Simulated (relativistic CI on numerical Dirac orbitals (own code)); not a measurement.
Mn³⁺: relativistic CI calculation

System: Mn³⁺.
Method: Dirac-Coulomb-Breit CI, KLI orbitals optimised for each configuration, model QED (radiative potential, 1s self-energy scaled to tabulated hydrogen-like ionisation energies), valence Slater integrals scaled by 0.9, multiplet model of core-to-valence dipole absorption in a parametric crystal field (relativistic CI on numerical Dirac orbitals, in-house).

## Input file
```
atom Mn  Z=25  charge=3  electrons=22
nucleus A=55  rms_radius_fm=3.7057
hamiltonian dirac-coulomb  breit=on  qed=on  c_scale=1
orbitals kli  potential=per-configuration
slater_scale 0.9
correlation none
mixing on
configurations
  [Ar] 3d4
  [Ne] 3s2 3p5 3d5
end
absorption M2,3 T=80 lorentz=0.8 gauss=0.3
crystal_field D3d 10Dq=27100 Dsigma=540 Dtau=0
```

Hardware: 1 CPU thread, shared host.

The program writes its results to a structured record and prints no log; tables and figures of this report are taken from that record.

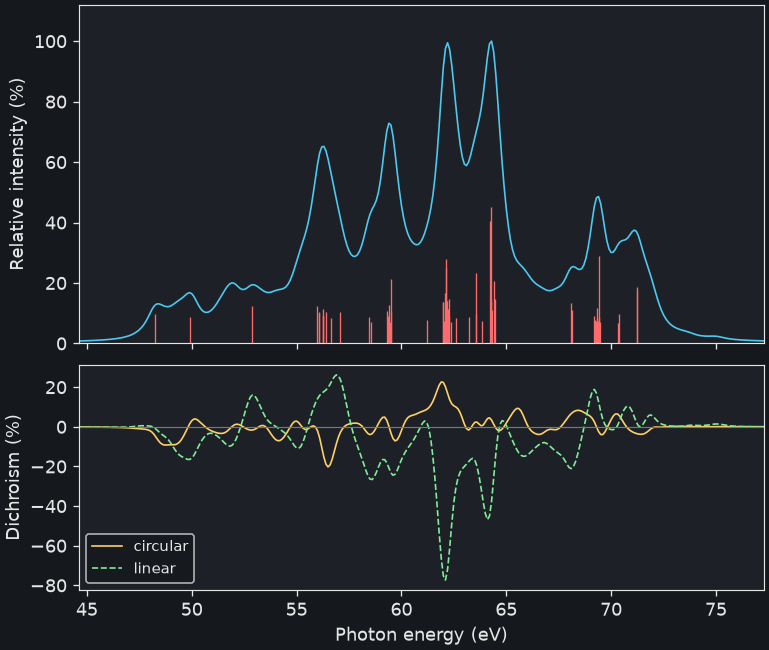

M₂,₃ X-ray absorption of Mn³⁺, [Ar] 3d⁴, in a field of D3d symmetry with 10Dq = 27,100, Dσ = 540, Dτ = 0 cm⁻¹. Sticks are the strongest transitions, on a scale of their own. Multiplet model: relativistic Dirac–Coulomb–Breit theory, one configuration a step, Slater integrals scaled by 0.9, 80 K, Voigt broadening (Lorentzian 0.8 eV, Gaussian 0.3 eV full widths), computed with a radial Dirac CI code. Dichroism is for the ground state at zero temperature, magnetised by an exchange field of 10 meV on Sz (linear: z less the mean of x and y). The main maxima lie at 48.4 eV (13), 49.9 eV (17), 51.9 eV (20), 52.9 eV (19), 56.3 eV (65), 59.4 eV (73), 62.2 eV (99), 64.3 eV (100), 68.2 eV (25), 69.4 eV (49) and 71.1 eV (37), heights in % of the largest; the centroid is at 61.5 eV. The ground state has S = 1.03. The circular dichroism (Δm = −1 less Δm = +1) is largest at 61.9 eV, 23 % of the isotropic maximum. The magnetised ground state has ⟨Lz⟩ = 0.05 and ⟨Sz⟩ = −0.99.

## Summary

| quantity | value |
| --- | --- |
| outcome | converged |
| CPU time | 2.1 s |

## Remarks

Limits: free-ion energies, so absolute edge positions are off by a few eV from solids; core and valence shell share one n, so the strongest features autoionise and are far broader and can lie several eV off in experiment.
